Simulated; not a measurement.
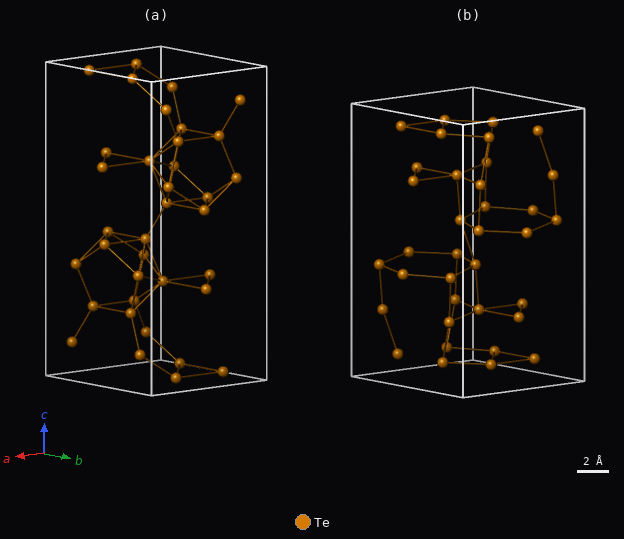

The structure of crystalline Te (built on the alpha-boron_166 type) (coarse preliminary run) before (left) and after (right) a relaxation, at one scale.

A ball-and-stick model of the conventional cell (3 times the calculation's cell), seen from a free direction. Lengths and directions refer to the drawn axes.

Case: alpha-boron type (R-3m, No. 166).

These are results of an electronic-structure code, DFT PBE, scalar-relativistic, plane waves, PAW, not measurements.

Input
```yaml
crystal:
  lattice:
    - [4.1623819032, 2.4031523123, 7.0985350965]
    - [-4.1623819032, 2.4031523123, 7.0985350965]
    - [0.0, -4.8063046244, 7.0985350965]
  atoms:
    - { symbol: Te, position: [0.01019, 0.65361, 0.01019] }
    - { symbol: Te, position: [0.01019, 0.01019, 0.65361] }
    - { symbol: Te, position: [0.65361, 0.01019, 0.01019] }
    - { symbol: Te, position: [0.98981, 0.34639, 0.98981] }
    - { symbol: Te, position: [0.34639, 0.98981, 0.98981] }
    - { symbol: Te, position: [0.98981, 0.98981, 0.34639] }
    - { symbol: Te, position: [0.22118, 0.6306, 0.22118] }
    - { symbol: Te, position: [0.22118, 0.22118, 0.6306] }
    - { symbol: Te, position: [0.6306, 0.22118, 0.22118] }
    - { symbol: Te, position: [0.77882, 0.3694, 0.77882] }
    - { symbol: Te, position: [0.3694, 0.77882, 0.77882] }
    - { symbol: Te, position: [0.77882, 0.77882, 0.3694] }
basis:
  ecutwfc: 420
kpoints:
  mp_grid: { grid: [3, 3, 3] }
hamiltonian:
  xc: pbe
scf:
  occupations: { method: gaussian, width: 0.1 }
  lower_state_search: "off"
output:
  forces: true
  stress: true
  eigenvalues: true
relax:
  adjacent_minimum: "off"
  f_tol: 0.04
  max_steps: 70
  cell: { stress_tol: 0.4 }
```

Summarise the run.

Answer. After 12 accepted moves (14 points after the start) the energy has fallen by 6.854 eV per cell of the calculation. Largest force component: 2 eV/Å at the start, 0.027 eV/Å at the end. Pressure: 8.62 GPa at the start and −0.09 GPa at the end. The line search rejected the trial step at point 12 of the run. At 1 point the geometry stayed and the basis and grid were re-selected for the new cell (energy shift of 0.4 meV per cell of the calculation at most each time). The largest moves relative to the cell, 1.29 Å, are those of Te1, Te2, Te3, Te4, Te5 and Te6. Te4 goes along [−3 3 −1]. Cell: a = b 8.325 → 8.787 Å (+5.6 %), c 21.296 → 18.527 Å (−13.0 %). Volume −3.1 %. Some distances before and after: Te1–Te2 2.968 → 5.245 Å, Te1–Te2 (another image) 5.356 → 3.542 Å, Te7–Te11 3.022 → 4.373 Å, Te1–Te4 2.829 → 3.148 Å. Bond angles that change, for instance: Te4–Te8–Te5 58.1° → 112.8°, Te3–Te5–Te7 124.0° → 84.3°, Te3–Te5–Te11 129.2° → 166.0°. The space group stays R-3m (No. 166). The run took of the order of 6 core-minutes on a shared host.
